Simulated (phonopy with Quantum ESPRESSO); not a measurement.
# How the atoms of ScBr₃ vibrate

ScBr₃, cubic, space group Pm3̄m (No. 221); a = 5.162 Å. The arrows show how the atoms move in three of the vibrations at the zone centre; half a period later all arrows turn round. Modes computed with LDA in Quantum ESPRESSO and phonopy by finite displacements in a 1 × 1 × 1 supercell (4 × 4 × 4 k-points for the unit cell).

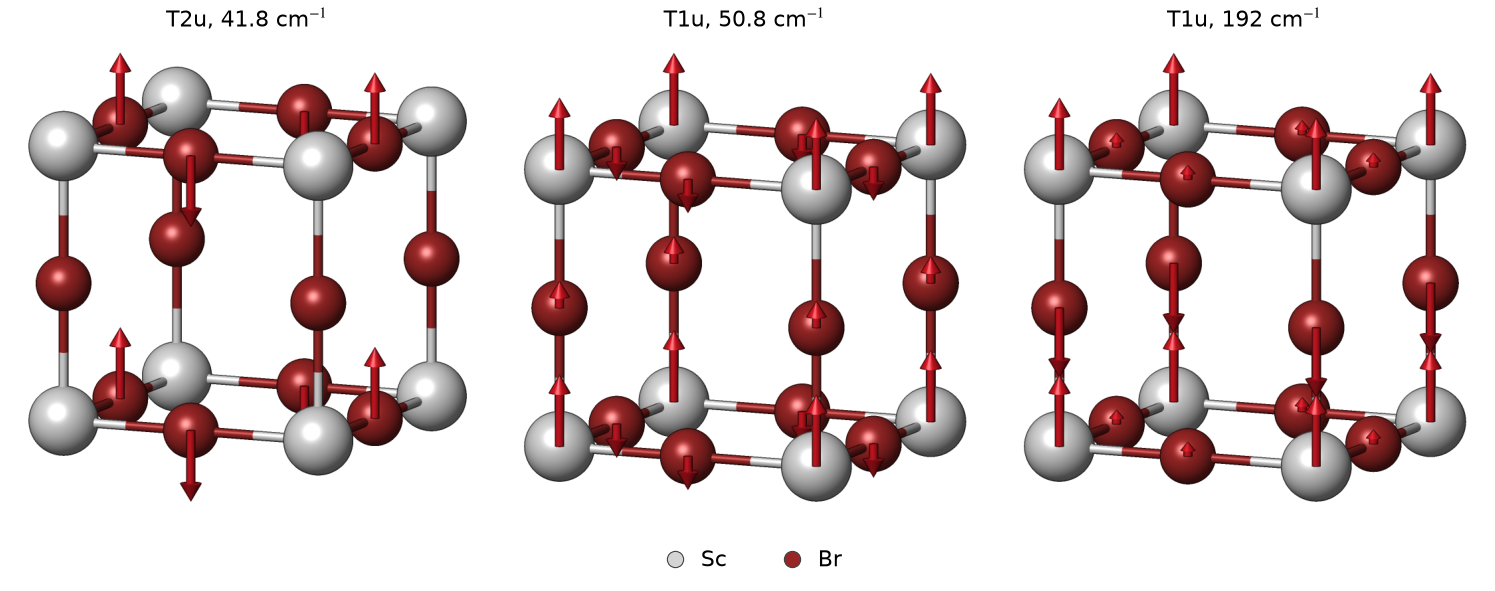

The T2u mode at 41.8 cm⁻¹ is threefold, so the motion can also point elsewhere; in it the Sc atom stays at rest and the Br atoms move. The T1u mode at 50.8 cm⁻¹ is threefold, so the motion can also point elsewhere; in it Br has 51 % of the kinetic energy. The T1u mode at 192 cm⁻¹ is threefold, so the motion can also point elsewhere; in it Br has 65 % of the kinetic energy.

The structure was drawn up for calculations; no measured crystal of this kind stands behind it.

Cost of the run (Quantum ESPRESSO, forces on displaced supercells, LDA, ScBr3, 4 atoms, k-mesh 4×4×4, supercell 1×1×1): 41 s of wall time on 2 threads of Arm Neoverse V1, shared host.

[This study's Quantum ESPRESSO runs used version 7.5.]
